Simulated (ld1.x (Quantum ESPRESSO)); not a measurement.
# Mo: pseudopotential generation

System: molybdenum (Mo, Z = 42), core [Ar] 3d10 4s2, reference valence 4p6 4d5 5s1 5p0, valence charge 12.
Method: PAW potential, LDA (PZ), scalar-relativistic, made with ld1.x (Quantum ESPRESSO) 7.5.

## Input file
```
 &input
   title='Mo', zed=42., rel=1, dft='PZ', iswitch=3,
   config='[Kr] 4d5 4f-2 5s1 5p0',
   nld=4, rlderiv=5.20, eminld=-5.0, emaxld=5.0, deld=0.02
 /
 &inputp
   pseudotype=3, lpaw=.true., tm=.true., lloc=3,
   nlcc=.true., new_core_ps=.true., rcore=1.20,
   which_augfun='BESSEL', rmatch_augfun=1.10,
   file_pseudopw='Mo.UPF', file_wfcaegen='ae.wfc', file_wfcncgen='nc.wfc', file_beta='beta', file_chi='chi', file_wfcusgen='us.wfc'
 /
7
5S  1  0   1.00   0.00  3.05  3.30  0.0
5S  1  0   0.00   4.90  3.05  3.30  0.0
4P  2  1   6.00   0.00  1.65  1.85  0.0
5P  3  1   0.00   0.00  1.65  1.85  0.0
4D  3  2   5.00   0.00  1.35  1.70  0.0
4D  3  2   0.00   1.90  1.35  1.70  0.0
4F  4  3  -2.00  -0.15  4.80  4.80  0.0
 &test
   configts(1)='4p6 4d5 5s1 5p0'
 /
```

## Input of the test run
```
 &input
   title='Mo', zed=42., rel=1, dft='PZ', iswitch=2,
   config='[Kr] 4d5 4f-2 5s1 5p0'
 /
 &test
   file_pseudo='Mo.UPF', nconf=10,
   configts(1)='4p6 4d5 5s1 5p0',
   configts(2)='4p6 4d5 5s0 5p0',
   configts(3)='4p6 4d4 5s0 5p0',
   configts(4)='4p6 4d3 5s0 5p0',
   configts(5)='4p6 4d4 5s2 5p0',
   configts(6)='4p6 4d5 5s0 5p1',
   configts(7)='4p5 4d5 5s1 5p0',
   configts(8)='4p6 4d6 5s0 5p0',
   configts(9)='4p6 4d5 5s1 5p0', lsdts(9)=1,
   configts(10)='4p6 4d5 5s0 5p0', lsdts(10)=1
 /
```

Command:
```bash
ld1.x < Mo.in > Mo.out
```

## Output
```
     Program LD1 v.7.5
     --------------------------- All-electron run ----------------------------

     Mo
     scalar relativistic calculation

     atomic number is 42.00
     dft =PZ   lsd =0 sic =0 latt =0  beta=0.20 tr2=1.0E-14
     Exchange-correlation= PZ
                           (   1   1   0   0   0   0   0)
     mesh =1229 r(mesh) = 100.71859 a.u. xmin = -7.00 dx = 0.01250
     1 Ry =  13.60569312 eV, c = 137.03599908

     n l     nl                  e(Ry)          e(Ha)          e(eV)
     1 0     1S 1( 2.00)     -1454.9210      -727.4605    -19795.2089
     2 0     2S 1( 2.00)      -205.5373      -102.7687     -2796.4780
     2 1     2P 1( 6.00)      -183.8859       -91.9429     -2501.8949
     3 0     3S 1( 2.00)       -34.9437       -17.4719      -475.4333
     3 1     3P 1( 6.00)       -27.8490       -13.9245      -378.9046
     4 0     4S 1( 2.00)        -4.7350        -2.3675       -64.4234
     4 1     4P 1( 6.00)        -2.8362        -1.4181       -38.5886
     3 2     3D 1(10.00)       -16.2667        -8.1333      -221.3197
     4 2     4D 1( 5.00)        -0.2893        -0.1446        -3.9355
     5 0     5S 1( 1.00)        -0.3182        -0.1591        -4.3294
     5 1     5P 1( 0.00)        -0.0856        -0.0428        -1.1646

     final scf error:  1.6E-15 reached in  25 iterations

     Etot =   -8088.835692 Ry,   -4044.417846 Ha, -110054.216145 eV

     Ekin =    8337.855081 Ry,    4168.927541 Ha,  113442.297540 eV
     Encl =  -19502.610958 Ry,   -9751.305479 Ha, -265346.539798 eV
     Eh   =    3314.330119 Ry,    1657.165059 Ha,   45093.758502 eV
     Exc  =    -238.409933 Ry,    -119.204967 Ha,   -3243.732389 eV

     normalization and overlap integrals

     s(1S/1S) =  1.000000  <r> =   0.0352  <r2> =    0.0017  r(max) =   0.0229
     s(2S/2S) =  1.000000  <r> =   0.1539  <r2> =    0.0279  r(max) =   0.1303
     s(2P/2P) =  1.000000  <r> =   0.1340  <r2> =    0.0219  r(max) =   0.1041
     s(3S/3S) =  1.000000  <r> =   0.4297  <r2> =    0.2116  r(max) =   0.3819
     s(3P/3P) =  1.000000  <r> =   0.4312  <r2> =    0.2165  r(max) =   0.3771
     s(4S/4S) =  1.000000  <r> =   1.1060  <r2> =    1.3889  r(max) =   0.9874
     s(4P/4P) =  1.000000  <r> =   1.2369  <r2> =    1.7592  r(max) =   1.0643
     s(3D/3D) =  1.000000  <r> =   0.4156  <r2> =    0.2078  r(max) =   0.3206
     s(4D/4D) =  1.000000  <r> =   2.0033  <r2> =    5.0833  r(max) =   1.3838
     s(5S/5S) =  1.000000  <r> =   3.5465  <r2> =   14.4733  r(max) =   2.9295
     s(5P/5P) =  1.000000  <r> =   5.1486  <r2> =   31.2714  r(max) =   4.0545

     ------------------------ End of All-electron run ------------------------

     --------------------- Generating PAW atomic setup --------------------

      Generating local pot.: lloc=3, matching radius rcloc =   4.8000

      Computing core charge for nlcc:

       r > 1.21 : true rho core
      Core charge pseudized with two Bessel functions
      Integrated core pseudo-charge :   4.15
      Wfc-us  5S rcutus= 3.278  Estimated cut-off energy=     4.29 Ry
      Wfc-us  5S rcutus= 3.278  Estimated cut-off energy=     6.10 Ry
      Wfc-us  4P rcutus= 1.845  Estimated cut-off energy=    24.71 Ry
      Wfc-us  5P rcutus= 1.845  Estimated cut-off energy=    44.69 Ry
      Wfc-us  4D rcutus= 1.711  Estimated cut-off energy=    38.57 Ry
      Wfc-us  4D rcutus= 1.711  Estimated cut-off energy=    49.16 Ry

     Required augmentation: BESSEL   radius:    1.100000
     Suggested rho cutoff for augmentation:  81.32 Ry

     Estimated PAW energy = -315.402286 Ryd

     The PAW screened D coefficients
     0.50618     1.18330     0.00000     0.00000     0.00000     0.00000
     1.18330     0.35990     0.00000     0.00000     0.00000     0.00000
     0.00000     0.00000    -4.68465    -1.00503     0.00000     0.00000
     0.00000     0.00000    -1.00503    -0.38866     0.00000     0.00000
     0.00000     0.00000     0.00000     0.00000    -2.23572    -1.71611
     0.00000     0.00000     0.00000     0.00000    -1.71611    -1.36823

     The PAW descreened D coefficients (US)
    -0.47727    -2.11301     0.00000     0.00000     0.00000     0.00000
    -2.11301   -11.97485     0.00000     0.00000     0.00000     0.00000
     0.00000     0.00000    -4.34197    -1.10463     0.00000     0.00000
     0.00000     0.00000    -1.10463    -0.45649     0.00000     0.00000
     0.00000     0.00000     0.00000     0.00000    -2.11509    -1.57383
     0.00000     0.00000     0.00000     0.00000    -1.57383    -1.21794

     ------------------- End of pseudopotential generation -------------------

     --------------------------- All-electron run ----------------------------

     Mo
     scalar relativistic calculation

     atomic number is 42.00
     dft = SLA  PZ   NOGX NOGC   lsd =0 sic =0 latt =0  beta=0.20 tr2=1.0E-14
     Exchange-correlation=  SLA  PZ   NOGX NOGC
                           (   1   1   0   0   0   0   0)
     mesh =1229 r(mesh) = 100.71859 a.u. xmin = -7.00 dx = 0.01250
     1 Ry =  13.60569312 eV, c = 137.03599908

     n l     nl                  e(Ry)          e(Ha)          e(eV)
     1 0     1S 1( 2.00)     -1454.9210      -727.4605    -19795.2089
     2 0     2S 1( 2.00)      -205.5373      -102.7687     -2796.4780
     2 1     2P 1( 6.00)      -183.8859       -91.9429     -2501.8949
     3 0     3S 1( 2.00)       -34.9437       -17.4719      -475.4333
     3 1     3P 1( 6.00)       -27.8490       -13.9245      -378.9046
     4 0     4S 1( 2.00)        -4.7350        -2.3675       -64.4234
     4 1     4P 1( 6.00)        -2.8362        -1.4181       -38.5886
     3 2     3D 1(10.00)       -16.2667        -8.1333      -221.3197
     4 2     4D 1( 5.00)        -0.2893        -0.1446        -3.9355
     5 0     5S 1( 1.00)        -0.3182        -0.1591        -4.3294
     5 1     5P 1( 0.00)        -0.0856        -0.0428        -1.1646

     final scf error:  1.6E-15 reached in  25 iterations

     Etot =   -8088.835692 Ry,   -4044.417846 Ha, -110054.216145 eV

     Ekin =    8337.855081 Ry,    4168.927541 Ha,  113442.297540 eV
     Encl =  -19502.610958 Ry,   -9751.305479 Ha, -265346.539798 eV
     Eh   =    3314.330119 Ry,    1657.165059 Ha,   45093.758502 eV
     Exc  =    -238.409933 Ry,    -119.204967 Ha,   -3243.732389 eV

     normalization and overlap integrals

     s(1S/1S) =  1.000000  <r> =   0.0352  <r2> =    0.0017  r(max) =   0.0229
     s(2S/2S) =  1.000000  <r> =   0.1539  <r2> =    0.0279  r(max) =   0.1303
     s(2P/2P) =  1.000000  <r> =   0.1340  <r2> =    0.0219  r(max) =   0.1041
     s(3S/3S) =  1.000000  <r> =   0.4297  <r2> =    0.2116  r(max) =   0.3819
     s(3P/3P) =  1.000000  <r> =   0.4312  <r2> =    0.2165  r(max) =   0.3771
     s(4S/4S) =  1.000000  <r> =   1.1060  <r2> =    1.3889  r(max) =   0.9874
     s(4P/4P) =  1.000000  <r> =   1.2369  <r2> =    1.7592  r(max) =   1.0643
     s(3D/3D) =  1.000000  <r> =   0.4156  <r2> =    0.2078  r(max) =   0.3206
     s(4D/4D) =  1.000000  <r> =   2.0033  <r2> =    5.0833  r(max) =   1.3838
     s(5S/5S) =  1.000000  <r> =   3.5465  <r2> =   14.4733  r(max) =   2.9295
     s(5P/5P) =  1.000000  <r> =   5.1486  <r2> =   31.2714  r(max) =   4.0545

     ------------------------ End of All-electron run ------------------------

     Computing logarithmic derivative in   5.17376
     Computing logarithmic derivative in   5.17376
     Computing the partial wave expansion
     R is outside the sphere for l=    0 j= 0.00
     R is outside the sphere for l=    0 j= 0.00
     R is outside the sphere for l=    1 j= 0.00
     R is outside the sphere for l=    1 j= 0.00
     R is outside the sphere for l=    2 j= 0.00
     R is outside the sphere for l=    2 j= 0.00
       no projector for channel:   3

     ---------------------- Testing the pseudopotential ----------------------

     Mo
     scalar relativistic calculation

     atomic number is 42.00   valence charge is 12.00
     dft = SLA  PZ   NOGX NOGC   lsd =0 sic =0 latt =0  beta=0.20 tr2=1.0E-14
     mesh =1229 r(mesh) = 100.71859 xmin = -7.00 dx = 0.01250

     n l     nl             e AE (Ry)        e PS (Ry)    De AE-PS (Ry)
     2 1     4P   1( 6.00)       -2.83621       -2.83621       -0.00000
     3 2     4D   1( 5.00)       -0.28925       -0.28925        0.00000
     1 0     5S   1( 1.00)       -0.31821       -0.31821        0.00000
     3 1     5P   1( 0.00)       -0.08560       -0.08560        0.00000

     eps = 9.2E-15  iter =  1

     Etot =   -8088.835692 Ry,   -4044.417846 Ha, -110054.216145 eV
     Etotps =  -315.402285 Ry,    -157.701142 Ha,   -4291.266699 eV

     Ekin =     149.364983 Ry,      74.682492 Ha,    2032.214127 eV
     Encl =    -304.720613 Ry,    -152.360306 Ha,   -4145.935146 eV
     Ehrt =      78.363278 Ry,      39.181639 Ha,    1066.186706 eV
     Ecxc =    -238.409933 Ry,    -119.204966 Ha,   -3243.732386 eV
     (Ecc =      -5.306784 Ry,      -2.653392 Ha,     -72.202472 eV)

     ---------------------- End of pseudopotential test ----------------------
```

## Output of the test run (extracts)
```
     ---------------------- Testing the pseudopotential ----------------------

     Mo
     scalar relativistic calculation

     atomic number is 42.00   valence charge is 12.00
     dft =SLA  PZ   NOGX NOGC   lsd =0 sic =0 latt =0  beta=0.20 tr2=1.0E-14
     mesh =1229 r(mesh) = 100.71859 xmin = -7.00 dx = 0.01250

     n l     nl             e AE (Ry)        e PS (Ry)    De AE-PS (Ry)
     2 1     4P   1( 6.00)       -2.83621       -2.83621       -0.00000
     3 2     4D   1( 5.00)       -0.28925       -0.28925        0.00000
     1 0     5S   1( 1.00)       -0.31821       -0.31821        0.00000
     3 1     5P   1( 0.00)       -0.08560       -0.08560        0.00000

     eps = 9.2E-15  iter =  1

     Etot =   -8088.835692 Ry,   -4044.417846 Ha, -110054.216145 eV
     Etotps =  -315.402285 Ry,    -157.701142 Ha,   -4291.266699 eV

     Ekin =     149.364983 Ry,      74.682492 Ha,    2032.214127 eV
     Encl =    -304.720613 Ry,    -152.360306 Ha,   -4145.935146 eV
     Ehrt =      78.363278 Ry,      39.181639 Ha,    1066.186706 eV
     Ecxc =    -238.409933 Ry,    -119.204966 Ha,   -3243.732386 eV
     (Ecc =      -5.306784 Ry,      -2.653392 Ha,     -72.202472 eV)

     ---------------------- End of pseudopotential test ----------------------

     ---------------------- Testing the pseudopotential ----------------------

     Mo
     scalar relativistic calculation

     atomic number is 42.00   valence charge is 12.00
     dft =SLA  PZ   NOGX NOGC   lsd =0 sic =0 latt =0  beta=0.20 tr2=1.0E-14
     mesh =1229 r(mesh) = 100.71859 xmin = -7.00 dx = 0.01250

     n l     nl             e AE (Ry)        e PS (Ry)    De AE-PS (Ry)
     2 1     4P   1( 6.00)       -3.34127       -3.34093       -0.00034
     3 2     4D   1( 5.00)       -0.78364       -0.78205       -0.00159
     1 0     5S   1( 0.00)       -0.74605       -0.74271       -0.00335
     3 1     5P   1( 0.00)       -0.44623       -0.44558       -0.00066

     eps = 9.6E-16  iter = 20

     Etot =   -8088.307543 Ry,   -4044.153771 Ha, -110047.030311 eV
     Etotps =  -314.875731 Ry,    -157.437866 Ha,   -4284.102573 eV
     dEtot_ae =       0.528149 Ry
     dEtot_ps =       0.526554 Ry,   Delta E=       0.001596 Ry

     Ekin =     148.199707 Ry,      74.099853 Ha,    2016.359733 eV
     Encl =    -297.558594 Ry,    -148.779297 Ha,   -4048.490910 eV
     Ehrt =      72.576916 Ry,      36.288458 Ha,     987.459247 eV
     Ecxc =    -238.093761 Ry,    -119.046880 Ha,   -3239.430643 eV
     (Ecc =      -5.306784 Ry,      -2.653392 Ha,     -72.202472 eV)

     ---------------------- End of pseudopotential test ----------------------

     ---------------------- Testing the pseudopotential ----------------------

     Mo
     scalar relativistic calculation

     atomic number is 42.00   valence charge is 12.00
     dft =SLA  PZ   NOGX NOGC   lsd =0 sic =0 latt =0  beta=0.20 tr2=1.0E-14
     mesh =1229 r(mesh) = 100.71859 xmin = -7.00 dx = 0.01250

     n l     nl             e AE (Ry)        e PS (Ry)    De AE-PS (Ry)
     2 1     4P   1( 6.00)       -4.18173       -4.18476        0.00303
     3 2     4D   1( 4.00)       -1.54772       -1.54880        0.00108
     1 0     5S   1( 0.00)       -1.32339       -1.32487        0.00148
     3 1     5P   1( 0.00)       -0.94261       -0.94756        0.00495

     eps = 5.3E-15  iter = 13

     Etot =   -8087.153415 Ry,   -4043.576708 Ha, -110031.327610 eV
     Etotps =  -313.722061 Ry,    -156.861030 Ha,   -4268.406085 eV
     dEtot_ae =       1.682276 Ry
     dEtot_ps =       1.680224 Ry,   Delta E=       0.002052 Ry

     Ekin =     146.891445 Ry,      73.445722 Ha,    1998.559918 eV
     Encl =    -287.130472 Ry,    -143.565236 Ha,   -3906.609085 eV
     Ehrt =      63.869965 Ry,      31.934983 Ha,     868.995148 eV
     Ecxc =    -237.352999 Ry,    -118.676499 Ha,   -3229.352066 eV
     (Ecc =      -5.306784 Ry,      -2.653392 Ha,     -72.202472 eV)

     ---------------------- End of pseudopotential test ----------------------

     ---------------------- Testing the pseudopotential ----------------------

     Mo
     scalar relativistic calculation

     atomic number is 42.00   valence charge is 12.00
     dft =SLA  PZ   NOGX NOGC   lsd =0 sic =0 latt =0  beta=0.20 tr2=1.0E-14
     mesh =1229 r(mesh) = 100.71859 xmin = -7.00 dx = 0.01250

     n l     nl             e AE (Ry)        e PS (Ry)    De AE-PS (Ry)
     2 1     4P   1( 6.00)       -5.15483       -5.15483        0.00000
     3 2     4D   1( 3.00)       -2.43358       -2.44860        0.01502  !
     1 0     5S   1( 0.00)       -1.97954       -1.97954        0.00000
     3 1     5P   1( 0.00)       -1.52382       -1.52382        0.00000

     eps = 1.1E-20  iter =  4

     Etot =   -8085.171789 Ry,   -4042.585894 Ha, -110004.366206 eV
     Etotps =  -259.004807 Ry,    -129.502404 Ha,   -3523.939928 eV
     dEtot_ae =       3.663903 Ry
     dEtot_ps =      56.397477 Ry,   Delta E=     -52.733574 Ry

     Ekin =     -38.274812 Ry,     -19.137406 Ha,    -520.755346 eV
     Encl =       0.000000 Ry,       0.000000 Ha,       0.000000 eV
     Ehrt =       0.000000 Ry,       0.000000 Ha,       0.000000 eV
     Ecxc =    -220.729995 Ry,    -110.364998 Ha,   -3003.184581 eV
     (Ecc =      -5.306784 Ry,      -2.653392 Ha,     -72.202472 eV)

     ---------------------- End of pseudopotential test ----------------------
```

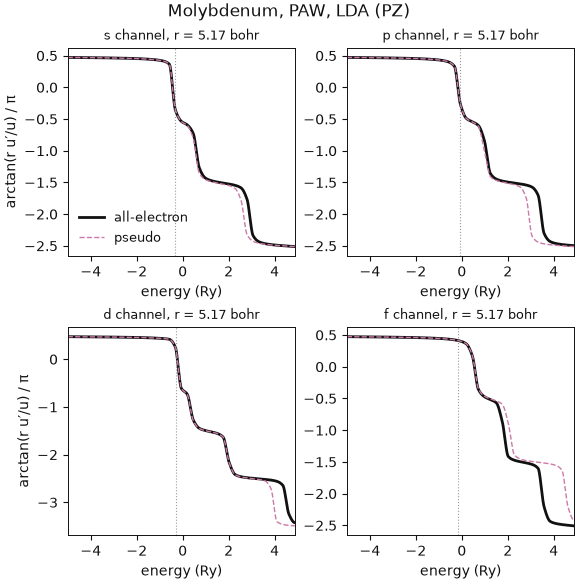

Figure 1. Unwrapped phase arctan(r u′/u) in units of π against energy, all-electron (solid) and pseudo (dashed); the pseudo phase is matched to the all-electron one at the reference energy. Here u = r R(r). A near-vertical step is a level narrower than the spacing of the points behind the curves. The dotted line marks the reference energy of the channel.

- Ghost states: Going away from the reference energies, the phases part by more than π/2 in: s at about 2.7 Ry (above its reference energy, pseudo phase lower); p at about 2.9 Ry (above its reference energy, pseudo phase lower); d at about 4.0 Ry (above its reference energy, pseudo phase lower); f at about 1.9 Ry (above its reference energy, pseudo phase higher). Such a step is either a state that only one of the two atoms has or an ordinary level shifted in energy. The separate test gives: no ghost state below the valence levels in the s, p, d, f channels.
- Range over which the phases agree within 0.05 rad: s: up to about 0.3 Ry; p: up to about 0.8 Ry; d: up to about 0.3 Ry; f: up to about 1.3 Ry.

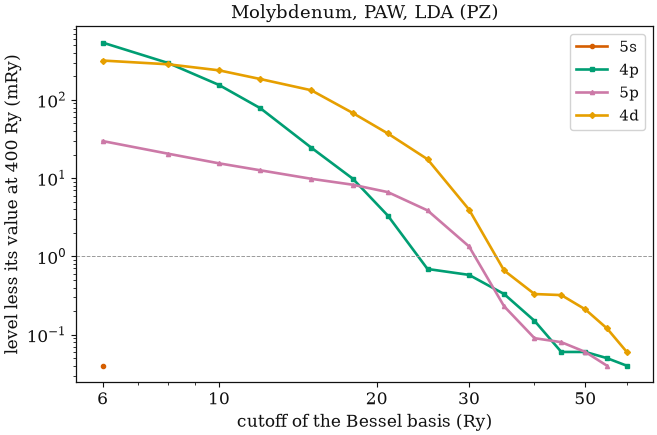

Figure 2. The pseudo-atom Hamiltonian at the reference potential is diagonalised in spherical Bessel functions (20 bohr box) up to the cutoff. Curves: distance of each valence level from its value at 400 Ry.

- Cutoffs from which each level stays within 1 mRy: 5s: 6 Ry or less; 4p: 25 Ry; 5p: 35 Ry; 4d: 35 Ry.
- Cutoffs for 10 and 1 mRy in the occupation-weighted sum of levels: 35 Ry and 55 Ry, on the ladder of cutoffs that was run.
- Hardest occupied shell: 4d: its level needs 35 Ry to come within 1 mRy, against 25 Ry for 4p.

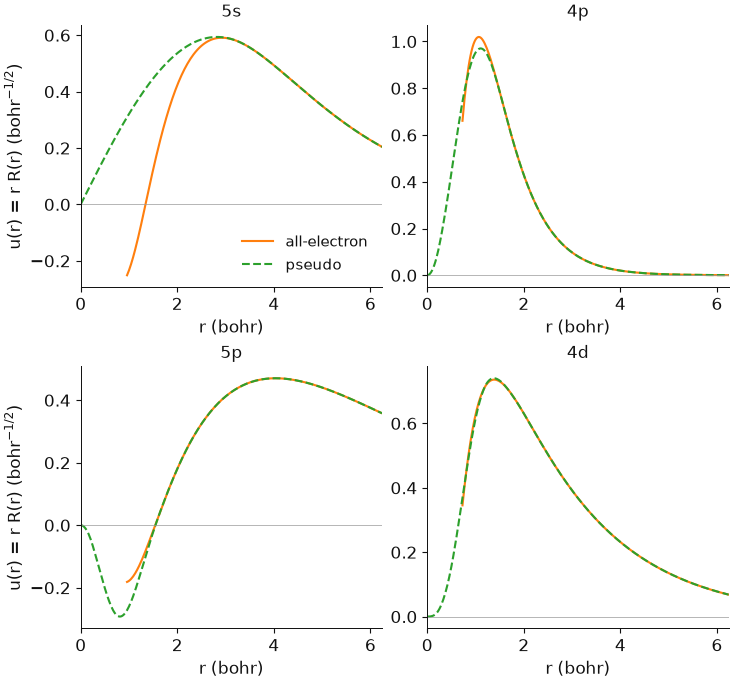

Figure 3. Partial waves u(r) = r R(r), all-electron (solid) and pseudo (dashed). The innermost oscillations of some all-electron curves aren't drawn. Reference configuration 4p6 4d5 5s1 5p0.

- Matching radii: 5s at 3.30 bohr; 4p at 1.85 bohr; 5p at 1.85 bohr; 4d at 1.70 bohr. The curves merge smoothly, so the plot gives these only roughly.
- Nodes of the pseudo-waves: 5s has no node; 4p has no node; 5p has a node at about 1.5 bohr; 4d has no node. A node in 5p is allowed, since a lower shell of the same l is also in the valence.

## Key numbers

- outcome: generated
- cutoffs needed: 35 Ry and 55 Ry (the cutoffs, on a coarse ladder, from which the occupation-weighted sum of valence levels, in a spherical-Bessel basis at the reference potential, stays within 10 and 1 mRy of its value at 400 Ry); ghost states and empty shells don't enter this sum
- ghost test: no ghost state below the valence levels in the s, p, d, f channels (spherical-Bessel basis up to 400 Ry, 20 bohr box)
- configuration tests: test run stopped at test 4 of 9 (negative rho), 1 before it not solved
- lowest eigenvalue of the overlap operator S in a Bessel basis (separate test): 0.051 (s channel)
- largest excitation error among the tests solved: +28 meV (all-electron minus pseudo) for 4p6 4d4 5s0 5p0
- range over which the phases arctan(r u′/u) at the test radius agree within 0.05 rad (a looser test near the poles than one of phase shifts): s: up to about 0.3 Ry; p: up to about 0.8 Ry; d: up to about 0.3 Ry; f: up to about 1.3 Ry
- hardware: 1 CPU thread, shared host
- wall time: 1.6 s
